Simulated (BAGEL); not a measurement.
# HF/6-311+G(d,p) (density fitting with cc-pvqz-jkfit) run of SO3 (sulfur trioxide)

Aim: the vertical electron affinity of SO3 (sulfur trioxide) at HF/6-311+G** (density fitting with cc-pvqz-jkfit), from 2 runs. 

The calculation is run with BAGEL 1.2.2.

4 further runs of the same task are left out: 3 that didn't finish, 1 set aside as unsound or not needed.

## Step 1: The molecule

The species is SO3 (4 atoms), meant as a singlet with charge 0. SMILES: `O=S(=O)=O`. Geometry: relaxed at PBE0-D4/def2-TZVP.

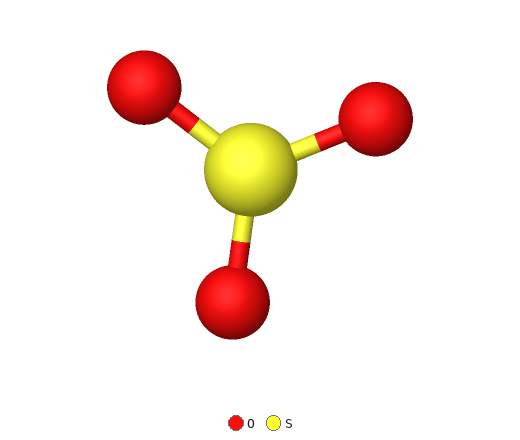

The structure, seen from a chosen angle (oxygen red, sulfur yellow).

## Step 2: The energy at HF/6-311+G(d,p) (density fitting with cc-pvqz-jkfit)

The input, job.json:

```json
{ "bagel": [

{
  "title": "molecule",
  "basis": "6-311+gss.json",
  "df_basis": "cc-pvqz-jkfit",
  "angstrom": true,
  "geometry": [
    { "atom": "O", "xyz": [      -1.121570,      -0.684610,       0.536720 ] },
    { "atom": "S", "xyz": [       0.000010,      -0.000030,      -0.000040 ] },
    { "atom": "O", "xyz": [       1.308940,      -0.327680,       0.440460 ] },
    { "atom": "O", "xyz": [      -0.187380,       1.012320,      -0.977150 ] }
  ]
},

{
  "title": "hf"
},

{
  "title": "print",
  "file": "orbitals.molden",
  "orbitals": true
}

]}
```

The basis set 6-311+G** is read from a file made from the Basis Set Exchange's data (not shown).

Command:

```console
BAGEL_NUM_THREADS=1 BAGEL job.json > job.out
```

The program printed:

```text
* using 1 threads per process

  ===============================================================
  ===============================================================

  *** Geometry ***

  { "atom" : "O", "xyz" : [     -2.119460,     -1.293725,      1.014254 ] },
  { "atom" : "S", "xyz" : [      0.000019,     -0.000057,     -0.000076 ] },
  { "atom" : "O", "xyz" : [      2.473538,     -0.619225,      0.832349 ] },
  { "atom" : "O", "xyz" : [     -0.354097,      1.913008,     -1.846546 ] },

  Number of auxiliary basis functions:      466

  Since a DF basis is specified, we compute 2- and 3-index integrals:
    o Being stored without compression. Storage requirement is 0.034 GB

  Number of basis functions:       96
  Number of electrons      :       40

    * METHOD: MOLECULE                             0.20

  *** RHF ***

  === Nuclear Repulsion ===
   184.4889543587

      * DIIS with orbital gradients will be used.

  === RHF iteration (6-311+gss.json) ===
      0       -621.70704938          0.03349131           0.06
      1       -621.87866503          0.02518893           0.06
      2       -622.05632261          0.00139737           0.06
      3       -622.05736490          0.00039588           0.06
      4       -622.05747022          0.00008694           0.06
      5       -622.05747635          0.00002238           0.06
      6       -622.05747676          0.00000452           0.06
      7       -622.05747678          0.00000143           0.06
      8       -622.05747678          0.00000034           0.06
      9       -622.05747678          0.00000007           0.06
     10       -622.05747678          0.00000004           0.06
     11       -622.05747678          0.00000001           0.06
     12       -622.05747678          0.00000000           0.06
    * SCF iteration converged.

    * Permanent dipole moment:
           (   -0.000048,     0.000093,     0.000122) a.u.

    * METHOD: HF                                   0.92

    * METHOD: PRINT                                0.02

  ===============================================================
```

Wall time 1.3 s (1 thread of Arm Neoverse V1, shared host); peak memory 0.12 GiB.

## Step 3: The doublet anion at the same level

The input, calc.json:

```json
{ "bagel" : [

{
  "title" : "molecule",
  "basis" : "6-311+gss.json",
  "df_basis" : "cc-pvqz-jkfit",
  "angstrom" : true,
  "geometry" : [
    { "atom" : "O", "xyz" : [   -1.121570,   -0.684610,    0.536720 ] },
    { "atom" : "S", "xyz" : [    0.000010,   -0.000030,   -0.000040 ] },
    { "atom" : "O", "xyz" : [    1.308940,   -0.327680,    0.440460 ] },
    { "atom" : "O", "xyz" : [   -0.187380,    1.012320,   -0.977150 ] }
  ]
},
{ "title" : "uhf", "charge" : -1, "nopen" : 1 },
{ "title" : "print", "file" : "orbitals.molden", "orbitals" : true }

]}
```

The basis set 6-311+G** is read from a file made from the Basis Set Exchange's data (not shown).

Command:

```console
BAGEL_NUM_THREADS=1 BAGEL calc.json > calc.out
```

The program printed:

```text
* using 1 threads per process

  ===============================================================
  ===============================================================

  *** Geometry ***

  { "atom" : "O", "xyz" : [     -2.119460,     -1.293725,      1.014254 ] },
  { "atom" : "S", "xyz" : [      0.000019,     -0.000057,     -0.000076 ] },
  { "atom" : "O", "xyz" : [      2.473538,     -0.619225,      0.832349 ] },
  { "atom" : "O", "xyz" : [     -0.354097,      1.913008,     -1.846546 ] },

  Number of auxiliary basis functions:      466

  Since a DF basis is specified, we compute 2- and 3-index integrals:
    o Being stored without compression. Storage requirement is 0.034 GB

  Number of basis functions:       96
  Number of electrons      :       40

    * METHOD: MOLECULE                             0.21

  *** Open-shell HF ***

  === Nuclear Repulsion ===
   184.4889543587

      * DIIS with orbital gradients will be used.

  === UHF iteration (6-311+gss.json) ===
      0       -621.67765473          0.06565762           0.13
      1       -621.90964975          0.04446220           0.13
      2       -621.99326410          0.02897456           0.13
      3       -622.05325470          0.00067426           0.14
      4       -622.05347498          0.00026371           0.13
      5       -622.05351927          0.00006930           0.13
      6       -622.05352891          0.00002029           0.13
      7       -622.05353137          0.00000923           0.14
      8       -622.05353167          0.00000830           0.14
      9       -622.05353176          0.00000866           0.13
     10       -622.05353134          0.00000604           0.13
     11       -622.05353109          0.00000237           0.13
     12       -622.05353108          0.00000117           0.13
     13       -622.05353108          0.00000042           0.13
     14       -622.05353108          0.00000019           0.13
     15       -622.05353108          0.00000009           0.13
     16       -622.05353108          0.00000005           0.13
     17       -622.05353108          0.00000004           0.13
     18       -622.05353108          0.00000004           0.13
     19       -622.05353108          0.00000004           0.13
     20       -622.05353108          0.00000003           0.13
     21       -622.05353108          0.00000002           0.13
     22       -622.05353108          0.00000001           0.13
    * SCF iteration converged.

    * S^2 (UHF) is 0.7690

    * Permanent dipole moment:
           (   -0.000096,     0.000555,     0.000606) a.u.

    * METHOD: UHF                                  3.18

    * METHOD: PRINT                                0.02

  ===============================================================
```

Run time: 3.6 s. Hardware: 1 thread of Arm Neoverse V1, shared host; peak memory 0.12 GiB.

## Step 4: Outcome

At HF/6-311+G** (density fitting with cc-pvqz-jkfit):

| quantity | value |
| --- | --- |
| singlet SO3: total energy | -622.05748 Eh |
| singlet SO3: dipole moment | 0.00 D |
| singlet SO3: HOMO energy | -14.70 eV |
| singlet SO3: LUMO energy | 0.56 eV |
| singlet SO3: HOMO–LUMO gap | 15.27 eV |
| doublet anion: total energy | -622.05353 Eh |
| doublet anion: ⟨S²⟩ | 0.769 |
| vertical electron affinity (to the doublet anion) | -0.107 eV |

In words: The anion lies 0.11 eV (2.5 kcal/mol) above the neutral: the electron isn't bound at this level, and such a value depends on the basis. Hartree–Fock misses the correlation that binds many anions.
